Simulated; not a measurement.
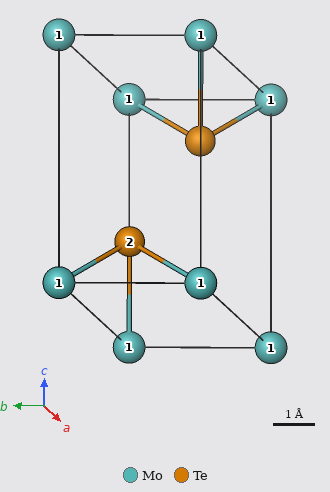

Figure 1. The structure (ball-and-stick view of the cell of the calculation, seen at an oblique angle; atoms are numbered from 1 in the order of the input). An atom can appear more than once, as a periodic image.

# Wannier-function calculation, with input and output: MoTe2

The run: Wannier-function calculation of MoTe2 (P-3m1, 3 atoms in the cell). Method and program: DFT, PBE, plane waves, PAW, no spin polarisation.

The structure was built on a prototype by a generator. The geometry comes from this level: r2scan-rvv10. It belongs to a series of runs on one base structure; here: no frozen window. Figures and captions count atoms from 1; the log counts them from 0 in places.

The input:
```yaml
crystal:
  lattice:
    - [3.5194545161, 0.0, 0.0]
    - [-1.759727258, 3.0479370184, 0.0]
    - [0.0, 0.0, 7.2144528824]
  atoms:
    - { symbol: Mo, position: [0.0, 0.0, 0.0] }
    - { symbol: Te, position: [0.3333333333, 0.6666666667, 0.253415608] }
    - { symbol: Te, position: [0.6666666667, 0.3333333333, 0.746584392] }
kpoints:
  mp_grid: { grid: [6, 6, 4] }
  band_path:
    path:
      - [[0.0, 0.0, 0.0], [0.5, -4.10155345967e-17, 5.657022721568e-18], [0.3333333333333, 0.3333333333333, 3.771348481045e-18], [0.0, 0.0, 0.0], [-7.776122556738e-36, -9.935948663354e-36, 0.5], [0.5, -4.135245374736e-17, 0.5], [0.3333333333333, 0.3333333333333, 0.5], [-7.776122556738e-36, -9.935948663354e-36, 0.5]]
      - [[0.5, -4.135245374736e-17, 0.5], [0.5, -4.10155345967e-17, 5.657022721568e-18]]
      - [[0.3333333333333, 0.3333333333333, 0.5], [0.3333333333333, 0.3333333333333, 3.771348481045e-18]]
    npoints: 10
hamiltonian:
  xc: pbe
scf:
  occupations: { method: fermi_dirac, width: 0.02 }
  n_extra_bands: 6
output:
  forces: false
  stress: false
  eigenvalues: true
  wannier:
    kmesh: [6, 6, 2]
    projections: [{ species: Mo, l: d, shell: 4 }]
    minimise: true
    write_hr: true
    conv_tol: 1.0e-08
    max_iter: 1000
    disentanglement: { window: [-9.21, 18.73] }
  write_density: true
  write_potential: true
  elf: true
  volumetric_format: npy
```

File wannier.win:
```
! dft wannier90 interface
! projections by site (counted from 0) and shell: 0 4D
! states of the run's bands (counted from 1): 1-31
num_bands = 31
num_wann  = 5
num_iter  = 2000
conv_tol = 1e-8
conv_window = 5
dis_win_min = -9.21
dis_win_max = 18.73
dis_num_iter = 10000
guiding_centres = true
shell_list = 2 1
write_hr = true

begin unit_cell_cart
Ang
       3.5194545160962654  -2.8867560726426883e-11                      0.0
      -1.7597272580231327        3.047937018417668                      0.0
                      0.0                      0.0             7.2144528824
end unit_cell_cart

begin atoms_frac
Mo                       0.0                      0.0                      0.0
Te        0.3333333333333333       0.6666666666666666              0.253415608
Te        0.6666666666666666       0.3333333333333333              0.746584392
end atoms_frac

mp_grid = 6 6 2
```

Launch command:
```bash
dft run input.yaml --threads 4 --pin off --max-ram 3686MiB --backend cpu --events-out ev --progress --plain --runs-dir out
```

What the program printed:
```
scf.n_extra_bands = 6 over 23 filled bands (N_el = 46.0): the run solves 29 bands
Engine: dft, aarch64-unknown-linux-gnu
Pseudopotentials: kind: paw
Pseudopotential: Mo, paw, valence charge 14, recommended cutoff 420 eV (normal), Mo.paw
Pseudopotential: Te, paw, valence charge 16, recommended cutoff 420 eV (normal), Te.paw
Functional definition: PBE
  parameter kappa = 0.804
  parameter beta = 0.06672455060314922
  exchange = pbe_x(kappa = kappa, mu = beta*pi^2/3)
  correlation = pbe_c(beta = beta)
Crystal: 3 atoms, lattice volume = 77.390 Å³
Basis set: ecut = 420 eV, 1519 PW (Γ)
Bands: 29, of which v1, the nominal top of the filled ones, is band 23 counted from 1 (22 counted from 0)
Symmetry: 12 space group operations
Space group: P-3m1 (ITA 164), of the structure as read, at distance tolerance 4.3e-5 Å
k-points: 24 of 144
Non-local potential: Mo, projectors of the file, l = 0: 3, l = 1: 2, l = 2: 2, l = 3: 1
Non-local potential: Te, projectors of the file, l = 0: 2, l = 1: 2, l = 2: 2, l = 3: 2
PAW form: soft (Blöchl's): semilocal exchange-correlation on the pseudo side does not see the compensation charge
PAW one-centre angular grid: Mo, 590 points (default); XC on 64 Gauss nodes
PAW one-centre angular grid: Te, 590 points (default); XC on 64 Gauss nodes
Initial density: superposition of atomic densities (neutral atoms: chi_scale 0, normalization atom), corrected by the library's trained network
Initial wavefunctions: pseudopotential atomic-orbital guess
Functional: x = pbe(κ = 0.804, μ = 0.2195149727645171), c = pbe(β = 0.06672455060314922)
SCF iter   1: F=—  HF=-18916.200329 eV  |F-HF|=—  |Δ(HF+E_count)|=         —  Δρ=2.72e-3  dr2=6.51e-3  ethr=1.77e-3  ⟨swp⟩=6.8  Hψ=3112  notcnv=0
preconditioner: auto → LDOS  [insulator: Δε(μ)=0.204 eV  Ē_g=7.964 eV  σ=0.020 eV  W_gap=0.70  n_scr=22 (ndim 8)  ℏωp=17.9 eV  f_vac=0.024  D(μ)=2.19/eV (n_scr^D=22)  ε∞_Penn≈6.1  β→1.0]
SCF iter   2: F=—  HF=-18916.200761 eV  |F-HF|=—  |Δ(HF+E_count)|=   4.32e-4  Δρ=7.07e-4  dr2=3.95e-4  ethr=1.41e-5  ⟨swp⟩=2.5  Hψ=1238  notcnv=0  defer=26
SCF iter   3: F=—  HF=-18916.200784 eV  |F-HF|=—  |Δ(HF+E_count)|=   2.28e-5  Δρ=3.41e-4  dr2=1.72e-4  ethr=8.58e-7  ⟨swp⟩=2.0  Hψ=1260  notcnv=0  defer=26
SCF iter   4: F=—  HF=-18916.200745 eV  |F-HF|=—  |Δ(HF+E_count)|=   3.95e-5  Δρ=7.61e-5  dr2=9.14e-6  ethr=3.74e-7  ⟨swp⟩=2.1  Hψ=1169  notcnv=0  defer=26
SCF iter   5: F=—  HF=-18916.200741 eV  |F-HF|=—  |Δ(HF+E_count)|=   3.53e-6  Δρ=2.22e-5  dr2=7.17e-7  ethr=1.99e-8  ⟨swp⟩=2.0  Hψ=845  notcnv=0  defer=26
SCF iter   6: F=-18916.200741 eV  HF=-18916.200741 eV  |F-HF|=5.84e-8  |Δ(HF+E_count)|=   7.29e-8  Δρ=6.97e-6  dr2=7.81e-8  ethr=2.17e-10  ⟨swp⟩=7.0  Hψ=2188  notcnv=0
SCF 1 converged in 6 iterations: F = -18916.200741 eV  dr2 = 7.81e-8
  greatest PAW one-centre occupation: 0.998 electrons in one spin orbital (limit 2), on the Mo atom at site 0 (counted from 0), in its partial waves of l = 0
```

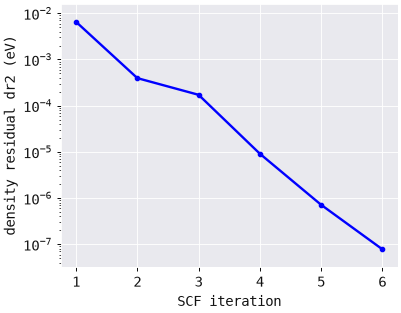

Figure 2. Convergence of the self-consistent field: density residual dr2 against the SCF iteration. The residual falls at every step.

```
NSCF: frozen V_eff on 93 k-points
NSCF: frozen V_eff on 17 k-points
the Wannier pass solved 17 of the 72 points of its mesh, and has the states at the others by symmetry: states obtained by the crystal's operations at points that were solved too leave a residual of 2.49e-13 eV (read by the count's bands and the next), within 6.67e-6 eV
NSCF: frozen V_eff on 17 k-points
the Wannier pass solved 17 of the 72 points of its mesh, and has the states at the others by symmetry: states obtained by the crystal's operations at points that were solved too leave a residual of 2.47e-13 eV (read by the count's bands and the next), within 6.67e-6 eV
NSCF: frozen V_eff on 17 k-points
the Wannier pass solved 17 of the 72 points of its mesh, and has the states at the others by symmetry: states obtained by the crystal's operations at points that were solved too leave a residual of 3.76e-13 eV (read by the count's bands and the next), within 6.67e-6 eV
SCF converged after 6 iterations
Free energy (F): -18916.200741 eV
Harris-Foulkes:  -18916.200741 eV  (|F-HF|=5.84e-8)
Internal energy: -18916.197878 eV  (E = F + TS)
E sigma→0 (E₀):  -18916.199309 eV
Entropy (-TS):   -0.002864 eV (-0.955 meV/atom)
Fermi energy:    12.580546 eV
--- Per-component energies (eV) ---
  E_band       = -596.473216
  E_kinetic    = 803.770083
  E_local      = -3893.610606  (includes V_loc(G=0)·N_el)
  E_nonlocal   = -476.234944
  E_hartree    = 2156.243818
  E_xc         = -432.388074
  E_vxc        = -437.786445  (∫ρ·V_xc dr)
  E_paw        = -12526.910747  (= ΣΔE_a)
  E_vpaw       = -905.086976  (= ΣTr[D̂ρ^β])
  E_aug_tail   = -0.000292  (compensation charges beyond the density's cutoff)
  E_ewald      = -4547.067116
  E_smearing   = -0.002864  (= −TS)
  E_closure    = 0.000000  (closes the sum)
  Σ components = -18916.200741   (vs F -18916.200741, Δ=0.00e0)
--- Band table (eV; the first three rows and the last of 24) ---
  k-point 0: bands = ["-48.9090", "-24.7962", "-24.7962", "-24.7868", "-24.7868", "-24.7238", "-24.7238", "-24.7179", "-24.7179", "-24.6967", "-24.6944", "-23.0180", "-22.9481", "-22.9481", "-0.9645", "0.1601", "6.2770", "9.8594", "9.8594", "10.8552", "11.0635", "11.6240", "11.6240", "13.7984", "13.7984", "15.8782", "15.8782", "17.6709", "18.3149"]
  k-point 1: bands = ["-48.9090", "-24.7963", "-24.7963", "-24.7867", "-24.7867", "-24.7241", "-24.7241", "-24.7176", "-24.7176", "-24.6964", "-24.6947", "-23.0180", "-22.9481", "-22.9481", "-0.8675", "0.0017", "6.6848", "9.7278", "9.8658", "9.8658", "11.6228", "11.6228", "11.6329", "13.7312", "13.7312", "15.9898", "15.9898", "18.1148", "18.8062"]
  k-point 2: bands = ["-48.9090", "-24.7964", "-24.7964", "-24.7867", "-24.7867", "-24.7243", "-24.7243", "-24.7173", "-24.7173", "-24.6957", "-24.6954", "-23.0180", "-22.9481", "-22.9481", "-0.7224", "-0.2018", "7.3275", "8.7812", "9.8723", "9.8723", "11.6217", "11.6217", "11.8034", "13.6689", "13.6689", "16.0988", "16.0988", "18.2778", "20.0572"]
  k-point 23: bands = ["-48.8988", "-24.7981", "-24.7762", "-24.7762", "-24.7749", "-24.7353", "-24.7347", "-24.7347", "-24.7204", "-24.6847", "-24.6847", "-23.0391", "-23.0391", "-22.9464", "1.5634", "1.5634", "7.4886", "7.5221", "7.5221", "8.5419", "9.3383", "9.3383", "12.3916", "12.3916", "12.9759", "15.2843", "15.2843", "18.0213", "18.0755"]
Wannier search: line search 1 of at most 1000: gauge-dependent spread (as the search counts it) 0.0397566 Å², largest recent change 1.1e-3 Å² and fall left 1.2e-5 Å² against conv_tol 1.0e-8 Å², 0 stops escaped
```

File v_z.tsv:
```
# z_ang	v_es[eV]	v_tot[eV]
# format = dft-planar-average/11
# xc	pbe
# density_cutoff_ev	1680
# datasets	Mo=:simpson_from_first_knot:soft	Te=:simpson_from_first_knot:soft
# lattice	3.519454516	-0.000000000	0.000000000
# lattice	-1.759727258	3.047937018	0.000000000
# lattice	0.000000000	0.000000000	7.214452882
# sites	3
# site	42	0.000000000	0.000000000	0.000000000
# site	52	0.000000000	2.031958012	1.828254964
# site	52	1.759727258	1.015979006	5.386197919
0.000000	-2.654548e0	-1.541387e1
0.144289	-2.102295e0	-1.479234e1
0.288578	-5.541417e-1	-1.303462e1
0.432867	1.693954e0	-1.044605e1
0.577156	4.187905e0	-7.543222e0
0.721445	6.293457e0	-5.062245e0
0.865734	7.274094e0	-3.858685e0
1.010023	7.234653e0	-3.889160e0
1.154312	7.112534e0	-4.228166e0
1.298602	7.657813e0	-4.045932e0
1.442891	8.968697e0	-3.075959e0
1.587180	1.060368e1	-1.652796e0
1.731469	1.184621e1	-4.611731e-1
1.875758	1.208554e1	-1.121220e-1
2.020047	1.124842e1	-6.783889e-1
2.164336	9.871305e0	-1.592434e0
2.308625	8.759109e0	-2.057349e0
2.452914	8.550118e0	-1.491093e0
2.597203	9.478109e0	2.302388e-1
2.741492	1.124595e1	2.778052e0
2.885781	1.305887e1	5.367149e0
3.030070	1.427403e1	7.305369e0
3.174359	1.500477e1	8.658179e0
3.318648	1.546515e1	9.621174e0
3.462937	1.571396e1	1.021626e1
3.607226	1.579483e1	1.041283e1
3.751515	1.571396e1	1.021626e1
3.895805	1.546515e1	9.621174e0
4.040094	1.500477e1	8.658179e0
4.184383	1.427403e1	7.305369e0
4.328672	1.305887e1	5.367149e0
4.472961	1.124595e1	2.778052e0
4.617250	9.478109e0	2.302388e-1
4.761539	8.550118e0	-1.491093e0
4.905828	8.759109e0	-2.057349e0
5.050117	9.871305e0	-1.592434e0
5.194406	1.124842e1	-6.783889e-1
5.338695	1.208554e1	-1.121220e-1
5.482984	1.184621e1	-4.611731e-1
5.627273	1.060368e1	-1.652796e0
5.771562	8.968697e0	-3.075959e0
5.915851	7.657813e0	-4.045932e0
6.060140	7.112534e0	-4.228166e0
6.204429	7.234653e0	-3.889160e0
6.348719	7.274094e0	-3.858685e0
6.493008	6.293457e0	-5.062245e0
6.637297	4.187905e0	-7.543222e0
6.781586	1.693954e0	-1.044605e1
6.925875	-5.541417e-1	-1.303462e1
7.070164	-2.102295e0	-1.479234e1
```

File wannier.spreads.toml:
```
omega_i_ang2 = 6.998995831742096
omega_d_ang2 = 0.00000000000000000004389563976038395
omega_od_ang2 = 0.03672634607723325
omega_total_ang2 = 7.03572217781933
least_projectability = 0.9013491081989592
b_vectors_match_mmn = true
n_iter = 24
converged = true
rejected_fitted_steps = 0
dis_converged = true
dis_n_iter = 222
dis_n_moved = 0

[[wannier]]
r = [-0.00000000000836166087584567, -0.000000000004566901948466054, 0.000000000012650757892404586]
spread = 1.3974042892576226

[[wannier]]
r = [-0.000000000012256993064196966, -0.000000000004885042356427116, 0.0000000000019710817939264166]
spread = 1.3974493432562993

[[wannier]]
r = [0.0000000000038606889410781135, -0.0000000000187967596942579, -0.000000000002595897147294938]
spread = 1.3974608056753857

[[wannier]]
r = [-0.000000000002757841726240479, 0.000000000013047542514388362, 0.0000000000025898002532649213]
spread = 1.421686939965228

[[wannier]]
r = [0.000000000020670245745069373, -0.00000000000817764954435131, -0.000000000012150361436058906]
spread = 1.4217207996647934

[[curvature_check]]
after_line_search = 11
omega_tilde_before_ang2 = 0.03913526716648381
krylov_steps = 24
lowest_ritz_value_ang2 = -0.007625350584491642
residual_ang2 = 7.515922880208514e-15
settled = true
first_negative_step = 3
curvature_along_ang2 = -0.007625350584491641
angle_rad = 0.5841990735156397
omega_tilde_after_ang2 = 0.03800667650550522
outcome = "escaped"

[[curvature_check]]
after_line_search = 24
omega_tilde_before_ang2 = 0.03672634607723325
krylov_steps = 27
lowest_ritz_value_ang2 = 4.07120829957037e-9
residual_ang2 = 1.814261936848377e-17
settled = true
outcome = "no-negative-curvature"
```

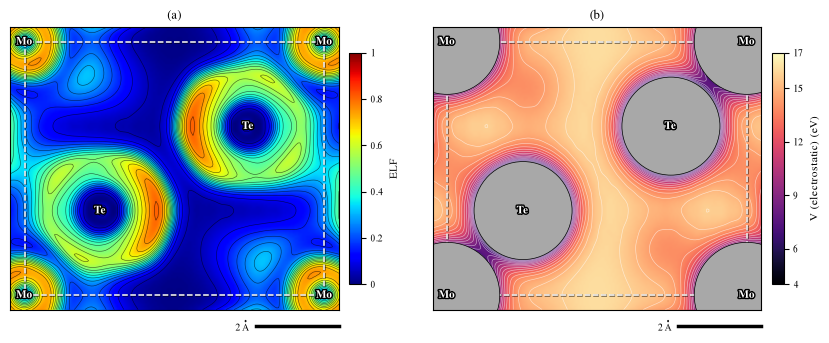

Figure 3. (a) electron localisation function; (b) electrostatic potential (local pseudopotential plus Hartree) felt by an electron on the (110) plane of the conventional cell. Grey discs, where drawn, cover atomic cores. Atoms in the plane: Mo and Te. Te–Mo (2.73 Å): the ELF is about 0.50 at the midpoint. The strong features right at Mo lie inside the PAW spheres (semicore, d or f shells) and say nothing about bonding. Outside the cores the potential energy rises away from the atoms and is highest about 2.7 Å from the nearest atoms; outside the discs it spans about 11 eV, and its zero is arbitrary. In a PAW calculation such maps are meaningful between the atoms, not at the nuclei.

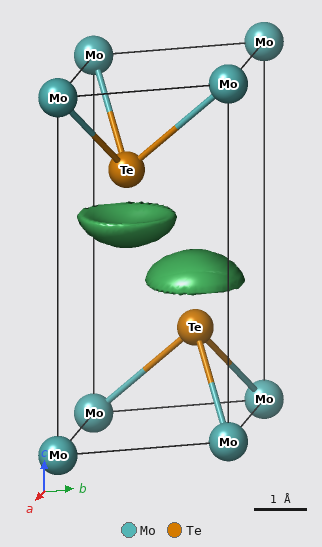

Figure 4. Isosurface of the ELF at 0.7 (green), seen slightly off an axis. Only the valence region is drawn (cores and ρ < 0.01 e/Å³ removed). Sticks mark near contacts. The outline is the cell set on symmetry axes. Profiles from the grid: Te–Mo (2.73 Å): the ELF is about 0.50 at the midpoint.

Results in brief:

```csv
quantity,value
outcome,converged
space group (tolerance 0.01 Å),P-3m1 (164)
electrons treated,46
free energy,−18916.2007 eV
total spread of the Wannier functions,7.036 Å²
Fermi energy,12.581 eV
band gap,none (metallic)
hardware,"4 threads of Arm Neoverse V1, 24 GiB of memory available, shared host"
wall time,5.6 s (CPU time 20 s)
peak memory,0.4 GiB
```

Settings chosen away from the usual ones: no frozen window.
